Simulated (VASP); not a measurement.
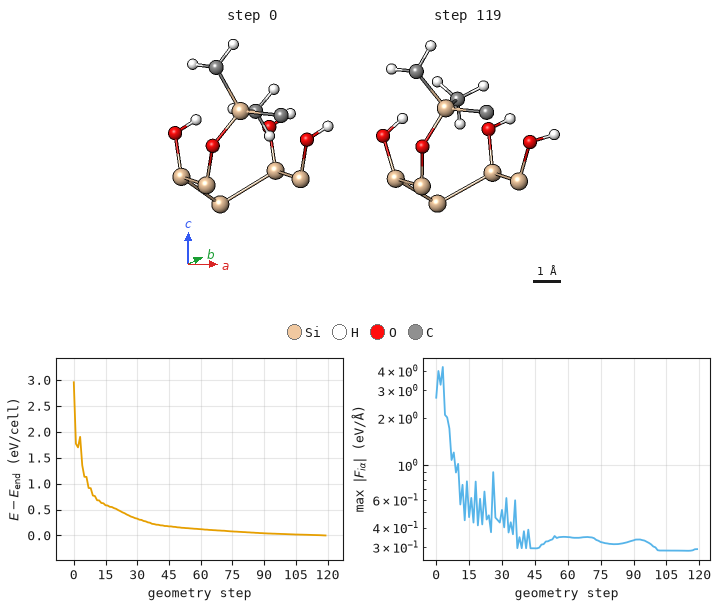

First and last geometry of a relaxation of a slab of composition Si41H32C3O8, with the history of the run. The picture is a ball-and-stick view of the atoms within 4.2 Å of the atom that moves most (axes of the cell of the calculation, outlined in the plane, without the vacuum (origin shifted)), seen from a free direction.

The run lets the atoms move in a fixed cell. 24 atoms are held fixed.

Theory: VASP 6.6.1, Kohn-Sham DFT of a periodic cell, PBE with D3(BJ), VASP PAW PBE potentials, recommended.

Input
```
  PREC = Accurate
  ENCUT = 400
  EDIFF = 1E-6
  ISMEAR = 0
  SIGMA = 0.05
  LREAL = Auto
  LASPH = T
  NELM = 80
  ALGO = Fast
  ISIF = 2
  LWAVE = F
  LCHARG = F
  GGA = PE
  IVDW = 12
  IBRION = 2
  NSW = 120
  EDIFFG = -0.03
  ISYM = 0
  NCORE = 4
```

Run as
```bash
cat potpaw_PBE.64/Si/POTCAR potpaw_PBE.64/H/POTCAR potpaw_PBE.64/O/POTCAR potpaw_PBE.64/C/POTCAR > POTCAR
mpirun -np 8 vasp_gam > vasp.out
```

### Did the run converge, and what did it change?

The relaxation stopped without meeting its thresholds, so the last structure isn't shown to be converged. The atom that moves furthest is an H atom (1.17 Å at 25° to the normal (+c side)). By element the largest moves are H 1.17 Å, C 0.77 Å, Si 0.46 Å, O 0.38 Å. The lattice vectors keep their values. Near-neighbour distances that change, for instance: H–Si 1.985 → 3.077 Å, Si–Si 2.320 → 2.440 Å, Si–Si 2.418 → 2.358 Å, C–Si 1.904 → 1.872 Å. Bond angles that change, for instance: Si–O–H 116.0° → 112.5°, Si–O–Si 133.8° → 137.2°, C–Si–C 109.5° → 112.3°. After 119 geometry steps the energy has fallen by 2.958 eV per cell of the calculation. Largest force component: 2.7 eV/Å at the start, 0.29 eV/Å at the end.

Timing: the PBE+D3(BJ) relaxation behind this (84 atoms in its input) lasted 34 min of wall time on 8 MPI ranks of AMD EPYC 9R45 (Zen 5). The host was shared, so the time is rough.
